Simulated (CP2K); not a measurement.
# Pyridine monohydrate: bond lengths and angles

Pyridine monohydrate (C₅H₇NO), its geometry optimised with PBE in CP2K. Hydrogen atoms carry no label.

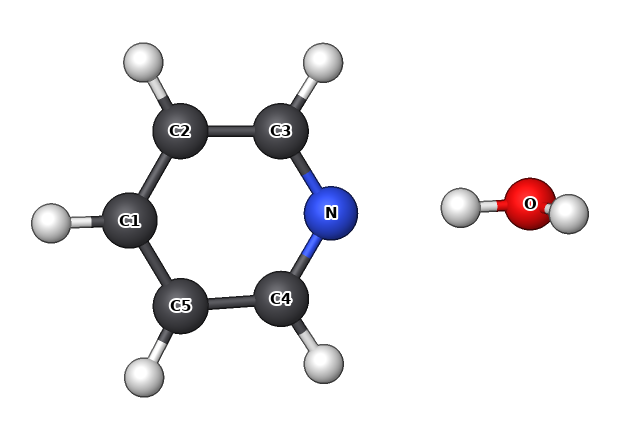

The atoms other than hydrogen don't lie in one plane. Among the bonds without hydrogen the shortest is an N–C bond with 1.345 Å, the longest a C–C bond with 1.397 Å.

| bond | length (Å) |
| --- | --- |
| C1–C2 | 1.396 |
| C1–C5 | 1.396 |
| C2–C3 | 1.397 |
| C3–N | 1.346 |
| N–C4 | 1.345 |
| C4–C5 | 1.397 |

```
   angle  degrees
C2–C1–C5    118.7
C1–C2–C3    118.6
 C2–C3–N    123.2
 C3–N–C4    117.6
 N–C4–C5    123.3
C1–C5–C4    118.6
```

Measured cost: 8.2 min on 2 threads of Arm Neoverse V1, shared host (CP2K, relaxation, PBE, C5H7NO, 14 atoms, basis TZV2P-MOLOPT).
